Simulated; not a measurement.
CH$_{4}$F: geometry relaxation

The run: geometry relaxation of CH$_{4}$F, multiplicity 2, SMILES F.[CH3]. Method and program: UHF-CCSD(T), frozen core/cc-pV(T+d)Z.

Figures and captions count atoms from 1; the log counts them from 0 in places.

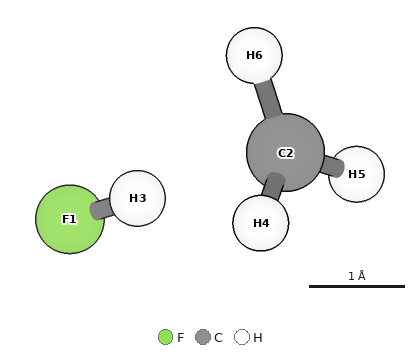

*The starting structure (ball-and-stick view, seen at a tilt; atoms are numbered from 1 in the order of the input).*

Bond lengths as drawn: C–H 1.08 Å and F–H 0.93 Å.

Input file
```yaml
crystal:
  periodic: [false, false, false]
  atoms:
    - { symbol: F, position_ang: [0.56506784, -0.33677274, -1.16288019] }
    - { symbol: C, position_ang: [-0.23633504, 0.13216615, 1.65915731] }
    - { symbol: H, position_ang: [0.31451427, -0.18998433, -0.27925525] }
    - { symbol: H, position_ang: [0.37415391, 1.01860131, 1.75773295] }
    - { symbol: H, position_ang: [-1.2849722, 0.2305154, 1.41643129] }
    - { symbol: H, position_ang: [0.14598122, -0.82013579, 1.99847389] }
magnetization:
  spin_polarized: true
  initial_magnetization: 1
basis:
  gaussian: { orbitals: "cc-pV(T+d)Z.json" }
correlation:
  method: ccsd_t
scf:
  omitted_lower_state_checks: [cluster_reference]
relax:
  f_tol: 0.002
  max_steps: 40
```

Machine: 8 threads of Arm Neoverse V2, 24 GiB of memory available, shared host.

Launch command:
```bash
dft run input.yaml --threads 8 --pin off --max-ram 22528MiB --backend cpu --events-out ev --progress --plain --runs-dir out
```

What the program printed
```
The last accepted step is kept in [file] (removed where the run ends without a failure and the disk answers)
Engine: dft, aarch64-unknown-linux-gnu
Functional definition: HF
  exchange = exact_x
  correlation = 0
these checks for a lower state are left out or cut short: cluster_reference
779 factors; integrals over basis functions are off by at most 3.7e-4 eV
mean field evaluation 1: about -3798.0915 eV, gradient 2.0e1 eV
mean field evaluation 2: about -3798.0915 eV, gradient 2.0e1 eV
mean field evaluation 4: about -3799.6680 eV, gradient 1.9e0 eV
mean field evaluation 8: about -3799.7082 eV, gradient 2.9e-4 eV
mean field -3799.70816307 eV, -139.6366994581 hartree, gradient 2.5e-6 eV, S^2 0.761451; 0 other end points of the search recorded, 0 dependent functions left out
2 core orbitals not correlated: weight in the atoms' cores, before any rotation towards them, 1.000 or more for the frozen orbitals, at most 0.000 for the correlated occupied ones
reference -3799.70816307 eV, -139.6366994581 hartree; 8, 7 occupied and 106, 107 virtual orbitals, 779 factors
second order -11.79838934 eV of doubles, -0.00000000 eV of singles
cycle   1  -12.11983815 eV  change   -3.2e-1 eV  update   5.5e-2
cycle   2  -12.36118702 eV  change   -2.4e-1 eV  update   1.7e-2
cycle   3  -12.40566290 eV  change   -4.4e-2 eV  update   7.7e-3
cycle   4  -12.40322246 eV  change    2.4e-3 eV  update   2.5e-3
cycle   5  -12.40376455 eV  change   -5.4e-4 eV  update   1.1e-3
cycle   6  -12.40415015 eV  change   -3.9e-4 eV  update   3.5e-4
cycle   7  -12.40410539 eV  change    4.5e-5 eV  update   1.2e-4
cycle   8  -12.40412847 eV  change   -2.3e-5 eV  update   3.8e-5
cycle   9  -12.40413420 eV  change   -5.7e-6 eV  update   1.2e-5
cycle  10  -12.40412935 eV  change    4.9e-6 eV  update   4.3e-6
perturbative correction -0.31601860 eV, -0.0116134694 hartree
the calculation of the forces begins
relax step   1: F+E_penalty+E_count = -3812.42831102 eV  Δ(F+E_penalty+E_count) = +0.000e0 eV  max|allowed force component| = 3.061e-1 eV/Å  Δτ_max = 0.0000 Å  (35 SCF iters, accepted)
these checks for a lower state are left out or cut short: starts, cluster_reference, orbital_swaps, neighbouring_geometries, increment
779 factors; integrals over basis functions are off by at most 4.2e-4 eV
mean field evaluation 16: about -3799.7295 eV, gradient 4.0e-3 eV
mean field -3799.72940944 eV, -139.6374802478 hartree, gradient 1.2e-6 eV, S^2 0.761422; 0 other end points of the search recorded, 0 dependent functions left out
2 core orbitals not correlated: weight in the atoms' cores, before any rotation towards them, 1.000 or more for the frozen orbitals, at most 0.000 for the correlated occupied ones
reference -3799.72940944 eV, -139.6374802478 hartree; 8, 7 occupied and 106, 107 virtual orbitals, 779 factors
second order -11.78188193 eV of doubles, -0.00000000 eV of singles
cycle   1  -12.10697067 eV  change   -3.3e-1 eV  update   5.4e-2
cycle   2  -12.34810559 eV  change   -2.4e-1 eV  update   1.7e-2
cycle   3  -12.39139534 eV  change   -4.3e-2 eV  update   7.5e-3
cycle   4  -12.38905190 eV  change    2.3e-3 eV  update   2.5e-3
cycle   5  -12.38963596 eV  change   -5.8e-4 eV  update   1.1e-3
cycle   6  -12.38999539 eV  change   -3.6e-4 eV  update   3.5e-4
cycle   7  -12.38995307 eV  change    4.2e-5 eV  update   1.2e-4
cycle   8  -12.38997581 eV  change   -2.3e-5 eV  update   3.8e-5
cycle   9  -12.38998175 eV  change   -5.9e-6 eV  update   1.1e-5
cycle  10  -12.38997700 eV  change    4.8e-6 eV  update   4.2e-6
perturbative correction -0.31369082 eV, -0.0115279252 hartree
the calculation of the forces begins
relax step   2: F+E_penalty+E_count = -3812.43307726 eV  Δ(F+E_penalty+E_count) = -4.766e-3 eV  max|allowed force component| = 1.690e-1 eV/Å  Δτ_max = 0.0568 Å  (29 SCF iters, accepted)
these checks for a lower state are left out or cut short: starts, cluster_reference, orbital_swaps, neighbouring_geometries, increment
779 factors; integrals over basis functions are off by at most 4.4e-4 eV
mean field -3799.74211082 eV, -139.6379470151 hartree, gradient 2.9e-6 eV, S^2 0.761045; 0 other end points of the search recorded, 0 dependent functions left out
2 core orbitals not correlated: weight in the atoms' cores, before any rotation towards them, 1.000 or more for the frozen orbitals, at most 0.000 for the correlated occupied ones
reference -3799.74211082 eV, -139.6379470151 hartree; 8, 7 occupied and 106, 107 virtual orbitals, 779 factors
second order -11.76839116 eV of doubles, -0.00000000 eV of singles
cycle   1  -12.09613897 eV  change   -3.3e-1 eV  update   5.4e-2
cycle   2  -12.33673900 eV  change   -2.4e-1 eV  update   1.7e-2
cycle   3  -12.37923349 eV  change   -4.2e-2 eV  update   7.4e-3
cycle   4  -12.37691580 eV  change    2.3e-3 eV  update   2.5e-3
cycle   5  -12.37751867 eV  change   -6.0e-4 eV  update   1.1e-3
cycle   6  -12.37786939 eV  change   -3.5e-4 eV  update   3.5e-4
cycle   7  -12.37782650 eV  change    4.3e-5 eV  update   1.2e-4
cycle   8  -12.37784915 eV  change   -2.3e-5 eV  update   4.0e-5
cycle   9  -12.37785473 eV  change   -5.6e-6 eV  update   1.2e-5
cycle  10  -12.37784969 eV  change    5.0e-6 eV  update   4.3e-6
perturbative correction -0.31214814 eV, -0.0114712326 hartree
the calculation of the forces begins
mean field evaluation 32: about -3799.7421 eV, gradient 2.9e-6 eV
relax step   3: F+E_penalty+E_count = -3812.43210866 eV  Δ(F+E_penalty+E_count) = +9.686e-4 eV  max|allowed force component| = 9.245e-2 eV/Å  Δτ_max = 0.0408 Å  (28 SCF iters, rejected (line search))
these checks for a lower state are left out or cut short: starts, cluster_reference, orbital_swaps, neighbouring_geometries, increment
779 factors; integrals over basis functions are off by at most 4.3e-4 eV
mean field -3799.73945777 eV, -139.6378495173 hartree, gradient 1.2e-6 eV, S^2 0.761364; 0 other end points of the search recorded, 0 dependent functions left out
2 core orbitals not correlated: weight in the atoms' cores, before any rotation towards them, 1.000 or more for the frozen orbitals, at most 0.000 for the correlated occupied ones
reference -3799.73945777 eV, -139.6378495173 hartree; 8, 7 occupied and 106, 107 virtual orbitals, 779 factors
second order -11.77223545 eV of doubles, -0.00000000 eV of singles
cycle   1  -12.09977283 eV  change   -3.3e-1 eV  update   5.4e-2
cycle   2  -12.34017995 eV  change   -2.4e-1 eV  update   1.7e-2
cycle   3  -12.38284676 eV  change   -4.3e-2 eV  update   7.4e-3
cycle   4  -12.38052731 eV  change    2.3e-3 eV  update   2.5e-3
cycle   5  -12.38111840 eV  change   -5.9e-4 eV  update   1.1e-3
cycle   6  -12.38147022 eV  change   -3.5e-4 eV  update   3.5e-4
cycle   7  -12.38142836 eV  change    4.2e-5 eV  update   1.1e-4
cycle   8  -12.38145093 eV  change   -2.3e-5 eV  update   3.8e-5
cycle   9  -12.38145699 eV  change   -6.1e-6 eV  update   1.1e-5
cycle  10  -12.38145222 eV  change    4.8e-6 eV  update   4.2e-6
perturbative correction -0.31249799 eV, -0.0114840892 hartree
the calculation of the forces begins
relax step   4: F+E_penalty+E_count = -3812.43340798 eV  Δ(F+E_penalty+E_count) = -3.307e-4 eV  max|allowed force component| = 1.116e-1 eV/Å  Δτ_max = 0.0142 Å  (29 SCF iters, accepted)
these checks for a lower state are left out or cut short: starts, cluster_reference, orbital_swaps, neighbouring_geometries, increment
779 factors; integrals over basis functions are off by at most 4.3e-4 eV
mean field -3799.73794563 eV, -139.6377939471 hartree, gradient 9.8e-7 eV, S^2 0.761329; 0 other end points of the search recorded, 0 dependent functions left out
2 core orbitals not correlated: weight in the atoms' cores, before any rotation towards them, 1.000 or more for the frozen orbitals, at most 0.000 for the correlated occupied ones
reference -3799.73794563 eV, -139.6377939471 hartree; 8, 7 occupied and 106, 107 virtual orbitals, 779 factors
second order -11.77394585 eV of doubles, -0.00000000 eV of singles
cycle   1  -12.10084207 eV  change   -3.3e-1 eV  update   5.4e-2
cycle   2  -12.34155304 eV  change   -2.4e-1 eV  update   1.7e-2
cycle   3  -12.38432964 eV  change   -4.3e-2 eV  update   7.5e-3
cycle   4  -12.38201035 eV  change    2.3e-3 eV  update   2.5e-3
cycle   5  -12.38260506 eV  change   -5.9e-4 eV  update   1.1e-3
cycle   6  -12.38295688 eV  change   -3.5e-4 eV  update   3.5e-4
cycle   7  -12.38291487 eV  change    4.2e-5 eV  update   1.2e-4
cycle   8  -12.38293757 eV  change   -2.3e-5 eV  update   3.8e-5
cycle   9  -12.38294347 eV  change   -5.9e-6 eV  update   1.1e-5
cycle  10  -12.38293852 eV  change    4.9e-6 eV  update   4.2e-6
perturbative correction -0.31269006 eV, -0.0114911476 hartree
the calculation of the forces begins
relax step   5: F+E_penalty+E_count = -3812.43357421 eV  Δ(F+E_penalty+E_count) = -1.662e-4 eV  max|allowed force component| = 2.841e-3 eV/Å  Δτ_max = 0.0073 Å  (30 SCF iters, accepted)
these checks for a lower state are left out or cut short: starts, cluster_reference, orbital_swaps, neighbouring_geometries, increment
779 factors; integrals over basis functions are off by at most 4.3e-4 eV
mean field -3799.73801857 eV, -139.6377966273 hartree, gradient 4.6e-6 eV, S^2 0.761336; 0 other end points of the search recorded, 0 dependent functions left out
2 core orbitals not correlated: weight in the atoms' cores, before any rotation towards them, 1.000 or more for the frozen orbitals, at most 0.000 for the correlated occupied ones
reference -3799.73801857 eV, -139.6377966273 hartree; 8, 7 occupied and 106, 107 virtual orbitals, 779 factors
second order -11.77384336 eV of doubles, -0.00000000 eV of singles
cycle   1  -12.10077475 eV  change   -3.3e-1 eV  update   5.4e-2
cycle   2  -12.34150051 eV  change   -2.4e-1 eV  update   1.7e-2
cycle   3  -12.38427000 eV  change   -4.3e-2 eV  update   7.5e-3
cycle   4  -12.38195205 eV  change    2.3e-3 eV  update   2.5e-3
cycle   5  -12.38254735 eV  change   -6.0e-4 eV  update   1.1e-3
cycle   6  -12.38289906 eV  change   -3.5e-4 eV  update   3.5e-4
cycle   7  -12.38285689 eV  change    4.2e-5 eV  update   1.2e-4
cycle   8  -12.38287960 eV  change   -2.3e-5 eV  update   3.8e-5
cycle   9  -12.38288546 eV  change   -5.9e-6 eV  update   1.1e-5
cycle  10  -12.38288078 eV  change    4.7e-6 eV  update   4.2e-6
perturbative correction -0.31267605 eV, -0.0114906327 hartree
the calculation of the forces begins
relax step   6: F+E_penalty+E_count = -3812.43357539 eV  Δ(F+E_penalty+E_count) = -1.179e-6 eV  max|allowed force component| = 1.146e-3 eV/Å  Δτ_max = 0.0008 Å  (22 SCF iters, accepted)
these checks for a lower state are left out or cut short: cluster_reference
779 factors; integrals over basis functions are off by at most 4.3e-4 eV
mean field evaluation 64: about -3799.6994 eV, gradient 1.9e0 eV
mean field -3799.73801857 eV, -139.6377966273 hartree, gradient 4.6e-6 eV, S^2 0.761336; 1 other end points of the search recorded, 0 dependent functions left out
2 core orbitals not correlated: weight in the atoms' cores, before any rotation towards them, 1.000 or more for the frozen orbitals, at most 0.000 for the correlated occupied ones
reference -3799.73801857 eV, -139.6377966273 hartree; 8, 7 occupied and 106, 107 virtual orbitals, 779 factors
second order -11.77384336 eV of doubles, -0.00000000 eV of singles
cycle   1  -12.10077475 eV  change   -3.3e-1 eV  update   5.4e-2
cycle   2  -12.34150051 eV  change   -2.4e-1 eV  update   1.7e-2
cycle   3  -12.38427000 eV  change   -4.3e-2 eV  update   7.5e-3
cycle   4  -12.38195205 eV  change    2.3e-3 eV  update   2.5e-3
cycle   5  -12.38254735 eV  change   -6.0e-4 eV  update   1.1e-3
cycle   6  -12.38289906 eV  change   -3.5e-4 eV  update   3.5e-4
cycle   7  -12.38285689 eV  change    4.2e-5 eV  update   1.2e-4
cycle   8  -12.38287961 eV  change   -2.3e-5 eV  update   3.8e-5
cycle   9  -12.38288546 eV  change   -5.9e-6 eV  update   1.1e-5
cycle  10  -12.38288077 eV  change    4.7e-6 eV  update   4.2e-6
```

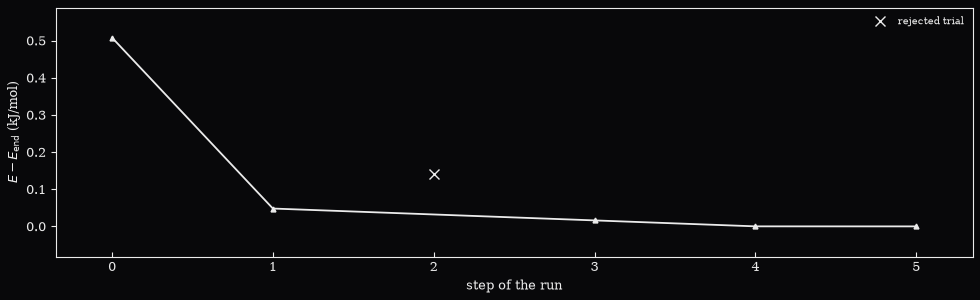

*Progress of the relaxation, step by step (the first geometry is step 0 here and step 1 in the log).*

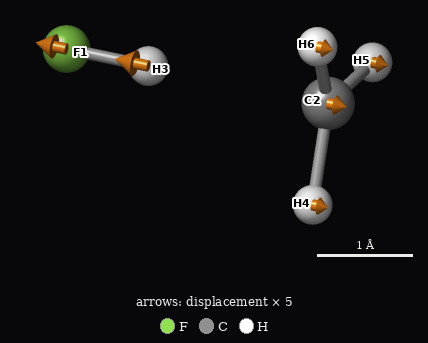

*The starting structure with the displacements as orange arrows, magnified 5 times (ball-and-stick view, seen at a tilt). The two geometries are laid on each other by the best rigid fit.*

H3 moves most after the best rigid fit: 0.077 Å. Largest moves by element: H 0.077 Å, F 0.070 Å, C 0.042 Å. Among the contacts that change: F1–H3 0.930 → 0.923 Å. After 5 geometry steps the energy has fallen by 0.51 kJ/mol. Largest force component: 0.31 eV/Å at the start, 0.0011 eV/Å at the end. The line search rejected the trial step at point 2 (counted from 0) and went back. (Atoms are counted from 1 in the order of the input.)

```
perturbative correction -0.31267604 eV, -0.0114906327 hartree
the calculation of the forces begins
Total energy: -3812.43357538 eV, -140.1043497351 hartree
Atom 0 at     0.584272    -0.347888    -1.229583 Å, force    -0.000317     0.000189     0.001146 eV/Å
Atom 1 at    -0.247781     0.138812     1.699062 Å, force     0.000020    -0.000073    -0.000542 eV/Å
Atom 2 at     0.335167    -0.202128    -0.352422 Å, force     0.000309    -0.000184    -0.001110 eV/Å
Atom 3 at     0.364583     1.023825     1.790924 Å, force     0.000639     0.000876     0.000208 eV/Å
Atom 4 at    -1.294315     0.236082     1.450094 Å, force    -0.001067     0.000113    -0.000146 eV/Å
Atom 5 at     0.136484    -0.814312     2.031586 Å, force     0.000416    -0.000922     0.000444 eV/Å
Dipole moment:    -0.137327     0.080340     0.483453 e Å
Checks for a lower state left out: cluster_reference
```

Trajectory as extended XYZ (Å, eV, eV/Å), 6 frames, from step=1 to step=6
```
6
Properties=species:S:1:pos:R:3:forces:R:3 step=1 energy=-3812.42831
F     0.5651   -0.3368   -1.1629   -0.0651   0.0381   0.2297
C    -0.2363    0.1322    1.6592   -0.0250   0.0137   0.0806
H     0.3145   -0.1900   -0.2793    0.0867  -0.0508  -0.3061
H     0.3742    1.0186    1.7577   -0.0096  -0.0158  -0.0019
H    -1.2850    0.2305    1.4164    0.0185  -0.0018   0.0037
H     0.1460   -0.8201    1.9985   -0.0056   0.0166  -0.0061
6
Properties=species:S:1:pos:R:3:forces:R:3 step=2 energy=-3812.43308
F     0.5796   -0.3452   -1.2135   -0.0444   0.0260   0.1562
C    -0.2461    0.1379    1.6934    0.0006  -0.0008  -0.0055
H     0.3297   -0.1989   -0.3332    0.0480  -0.0281  -0.1690
H     0.3677    1.0227    1.7812   -0.0090  -0.0098   0.0057
H    -1.2920    0.2345    1.4399    0.0109  -0.0001   0.0097
H     0.1395   -0.8165    2.0220   -0.0062   0.0128   0.0028
6
Properties=species:S:1:pos:R:3:forces:R:3 step=3 energy=-3812.43211 accepted=F
F     0.5893   -0.3509   -1.2476    0.0241  -0.0141  -0.0847
C    -0.2450    0.1372    1.6893   -0.0264   0.0152   0.0908
H     0.3408   -0.2054   -0.3720   -0.0263   0.0154   0.0925
H     0.3593    1.0253    1.8067    0.0075  -0.0082  -0.0330
H    -1.2975    0.2386    1.4663    0.0129  -0.0058  -0.0319
H     0.1315   -0.8105    2.0470    0.0082  -0.0025  -0.0337
6
Properties=species:S:1:pos:R:3:forces:R:3 step=4 energy=-3812.43341
F     0.5821   -0.3466   -1.2221    0.0317  -0.0186  -0.1116
C    -0.2476    0.1387    1.6984    0.0026  -0.0015  -0.0090
H     0.3335   -0.2012   -0.3468   -0.0300   0.0175   0.1055
H     0.3656    1.0230    1.7868    0.0070   0.0126   0.0055
H    -1.2929    0.2354    1.4459   -0.0154   0.0020   0.0009
H     0.1376   -0.8148    2.0274    0.0040  -0.0121   0.0087
6
Properties=species:S:1:pos:R:3:forces:R:3 step=5 energy=-3812.43357
F     0.5841   -0.3478   -1.2290   -0.0001   0.0000   0.0003
C    -0.2476    0.1387    1.6983   -0.0007   0.0003   0.0018
H     0.3350   -0.2020   -0.3519    0.0003  -0.0002  -0.0009
H     0.3646    1.0237    1.7908    0.0020   0.0024  -0.0003
H    -1.2942    0.2360    1.4500   -0.0028   0.0002  -0.0013
H     0.1365   -0.8143    2.0315    0.0014  -0.0028   0.0004
6
Properties=species:S:1:pos:R:3:forces:R:3 step=6 energy=-3812.43358
F     0.5843   -0.3479   -1.2296   -0.0003   0.0002   0.0011
C    -0.2478    0.1388    1.6991    0.0000  -0.0001  -0.0005
H     0.3352   -0.2021   -0.3524    0.0003  -0.0002  -0.0011
H     0.3646    1.0238    1.7909    0.0006   0.0009   0.0002
H    -1.2943    0.2361    1.4501   -0.0011   0.0001  -0.0001
H     0.1365   -0.8143    2.0316    0.0004  -0.0009   0.0004
```

Summary

```csv
quantity,value
outcome,converged
total energy,−3812.4336 eV
mean-field energy,−3799.7380 eV
CCSD correlation,−12.3829 eV
(T) correction,−0.3127 eV
T1 diagnostic,0.008
⟨S²⟩,0.761
SCF solution under orbital rotations,stable
largest force (length of the vector) at the end,0.001 eV/Å
wall time,2.4 min (CPU time 18 min)
peak memory,2.1 GiB
```
